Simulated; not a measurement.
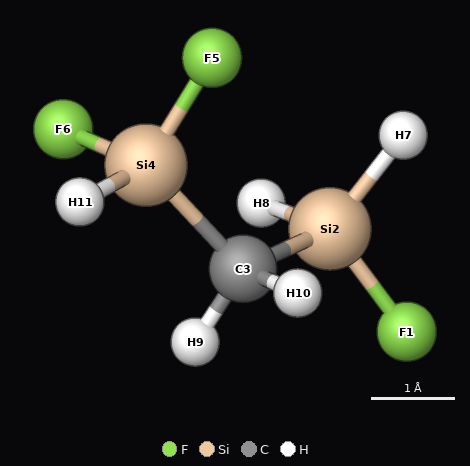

Fig. 1: The structure as given in the input (ball-and-stick view, seen at a tilt; atoms are numbered from 1 in the order of the input).

## Two runs on CH$_{5}$F$_{3}$Si$_{2}$

System: CH$_{5}$F$_{3}$Si$_{2}$.
Method of run A: RKS PBE0-D4/def2-TZVPP.

The geometry comes from this level: PBE0-D4/def2-TZVP. Text and figures count atoms from 1; the logs count them from 0 in places.

## Input, run A
```yaml
crystal:
  periodic: [false, false, false]
  atoms:
    - {symbol: F, position_ang: [-0.349939, 2.047160, -2.031970]}
    - {symbol: Si, position_ang: [0.147928, 1.453487, -0.629512]}
    - {symbol: C, position_ang: [-0.367466, -0.334147, -0.539998]}
    - {symbol: Si, position_ang: [0.080158, -1.270627, 0.980221]}
    - {symbol: F, position_ang: [1.657419, -1.245243, 1.175421]}
    - {symbol: F, position_ang: [-0.557656, -0.558994, 2.250338]}
    - {symbol: H, position_ang: [1.622194, 1.585816, -0.584848]}
    - {symbol: H, position_ang: [-0.491144, 2.246907, 0.445244]}
    - {symbol: H, position_ang: [-1.457307, -0.383099, -0.653812]}
    - {symbol: H, position_ang: [0.069536, -0.860416, -1.397419]}
    - {symbol: H, position_ang: [-0.353723, -2.680853, 0.986335]}
basis:
  gaussian: {orbitals: def2-TZVPP}
hamiltonian: {xc: pbe0, dispersion: d4}
output: {orbitals: {seedname: orbitals}}
```

Hardware: 4 CPU threads, shared host.

## Output (run A)
```
Functional definition: PBE0
  parameter a = 0.25
  parameter kappa = 0.804
  parameter beta = 0.06672455060314922
  exchange = (1 - a)*pbe_x(kappa = kappa, mu = beta*pi^2/3) + a*exact_x
  correlation = pbe_c(beta = beta)
1525 factors; their error is unknown
mean field evaluation 1: about -25011.5553 eV, gradient 6.7e1 eV
mean field evaluation 2: about -25007.0046 eV, gradient 8.4e1 eV
mean field evaluation 4: about -25019.0972 eV, gradient 3.7e0 eV
mean field evaluation 8: about -25019.1262 eV, gradient 4.5e-2 eV
mean field evaluation 16: about -25019.1871 eV, gradient 2.5e-5 eV
mean field -25019.18714988 eV, -919.4381691440 hartree, gradient 2.5e-5 eV, S^2 0.000000; 0 other end points of the search recorded, 0 dependent functions left out
reference -25019.18718147 eV, -919.4381703050 hartree; 33, 33 occupied and 245, 245 virtual orbitals, 1525 factors
Total energy: -25019.39889395 eV, -919.4459505949 hartree
```

The input of run B differs as follows (lines with − go, lines with + come):
```diff
-  gaussian: {orbitals: def2-TZVPP}
+  gaussian: {orbitals: "def2-QZVPP.json"}
```

Predict how the results change.

The total energy of run B is 25.0 kcal/mol lower, which measures the change of settings and not a stability. The LUMO goes from −0.01 to −0.16 eV. The basis functions go from 278 to 518.

## Output (run B)
```
Functional definition: PBE0
  parameter a = 0.25
  parameter kappa = 0.804
  parameter beta = 0.06672455060314922
  exchange = (1 - a)*pbe_x(kappa = kappa, mu = beta*pi^2/3) + a*exact_x
  correlation = pbe_c(beta = beta)
1804 factors; their error is unknown
mean field evaluation 1: about -25012.1145 eV, gradient 6.9e1 eV
mean field evaluation 2: about -25007.2710 eV, gradient 8.7e1 eV
mean field evaluation 4: about -25020.2202 eV, gradient 4.1e0 eV
mean field evaluation 8: about -25020.2528 eV, gradient 5.5e-2 eV
mean field -25020.26937113 eV, -919.4779400412 hartree, gradient 8.4e-5 eV, S^2 0.000000; 0 other end points of the search recorded, 0 dependent functions left out
reference -25020.26940959 eV, -919.4779414548 hartree; 33, 33 occupied and 485, 485 virtual orbitals, 1804 factors
Total energy: -25020.48112207 eV, -919.4857217448 hartree
```

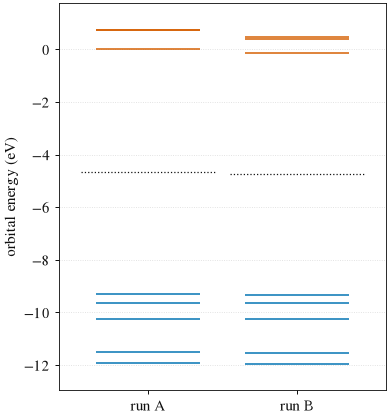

Fig. 2: The five highest filled and three lowest empty orbital energies of the two runs; the dotted lines part filled from empty levels. The HOMO–LUMO gap is 9.31 eV in run A and 9.17 eV in run B.

## The two runs side by side

```tsv
quantity	run A	run B
outcome	converged	converged
total energy (hartree)	−919.445951	−919.485722
HOMO (eV)	−9.31	−9.33
LUMO (eV)	−0.01	−0.16
basis functions	278	518
wall time (shared host)	2.8 s	7.5 s
```
